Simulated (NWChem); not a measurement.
## CH2F2: energy and gradient calculation

System: CH2F2.
Method: M06-L/aug-cc-pVDZ, RKS (NWChem 7.3.0).

The geometry comes from this level: PBE0-D4/def2-TZVP.

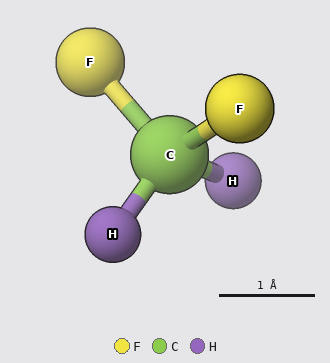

Fig. 1: The input geometry (ball-and-stick view, seen at a tilt). Bond lengths as drawn: C–F 1.35 Å and C–H 1.09 Å.

### The input
```python
from ase import Atoms
from ase.calculators.nwchem import NWChem

molecule = Atoms(['F', 'C', 'F', 'H', 'H'], positions=[
    [-1.073300, 0.191200, 0.698300],
    [0.010100, -0.016900, -0.082300],
    [1.090500, -0.179200, 0.713200],
    [-0.142700, -0.932900, -0.659500],
    [0.165300, 0.864200, -0.711100],
])

calc = NWChem(
    label='m1',
    theory='dft',
    memory='2200 mb',
    basis='aug-cc-pVDZ',
    basispar='spherical bse',
    dft={'xc': 'm06-l', 'mult': '1', 'grid': 'xfine', 'convergence': 'energy 1e-08', 'iterations': '100', 'mulliken': None},
)
molecule.calc = calc

forces = molecule.get_forces()
e = molecule.get_potential_energy()
print(f"E = {e:.6f} eV")
print("forces (eV/A):")
for s, f in zip(molecule.symbols, forces):
    print(f"{s:2s} {f[0]:10.5f} {f[1]:10.5f} {f[2]:10.5f}")
print("dipole (e A):", molecule.get_dipole_moment().round(4))
```

### File m1.nwi
```
title "m1"

permanent_dir m1

scratch_dir m1

start m1

geometry units angstrom nocenter noautosym noautoz
  F  -1.0732999999999999e+00 1.9120000000000001e-01 6.9830000000000003e-01
  C  1.0100000000000000e-02 -1.6899999999999998e-02 -8.2299999999999998e-02
  F  1.0905000000000000e+00 -1.7920000000000000e-01 7.1319999999999995e-01
  H  -1.4269999999999999e-01 -9.3289999999999995e-01 -6.5949999999999998e-01
  H  1.6530000000000000e-01 8.6419999999999997e-01 -7.1109999999999995e-01
end

memory 2200 mb

basis spherical bse noprint
   * library aug-cc-pVDZ
end

dft
  xc m06-l
  mult 1
  grid xfine
  convergence energy 1e-08
  iterations 100
  mulliken
end

task dft gradient
```

Machine: 1 thread of AMD EPYC (Zen 4), 16 GiB of memory available, shared host.

Run as:
```bash
export ASE_NWCHEM_COMMAND="nwchem PREFIX.nwi > PREFIX.nwo"
python run.py
```

### Log
```
E = -6503.026579 eV
forces (eV/A):
F    -0.41636    0.08022    0.31481
C     0.00170   -0.00550   -0.31162
F     0.41498   -0.06217    0.32072
H    -0.02910   -0.17530   -0.15802
H     0.02874    0.16270   -0.16589
dipole (e A): [ 0.0007 -0.0109 -0.3759]
```

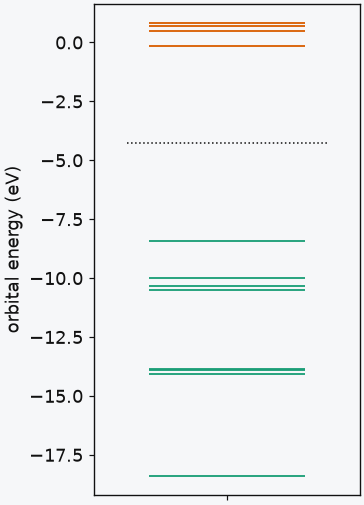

Fig. 2: Orbital energies near the frontier; the dotted line parts filled from empty levels, and levels within 0.02 eV of each other stand side by side. Highest filled −8.41 eV, lowest empty −0.17 eV, 8.24 eV apart.

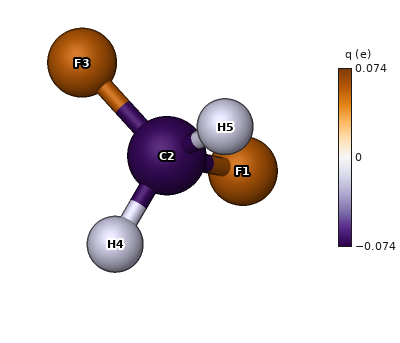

Fig. 3: Löwdin charges, as the colour of each atom (ball-and-stick view, seen at a tilt; atoms are numbered from 1 in the order of the input). By element: F +0.06, C −0.07 and H −0.02 e.

### Summary

```csv
quantity,value
outcome,converged
total energy,−238.981821 hartree
basis functions,87
largest force,0.528 eV/Å
HOMO,−8.41 eV
LUMO,−0.17 eV
dipole moment,1.81 D
wall time,32 s
peak memory,0.13 GiB
```
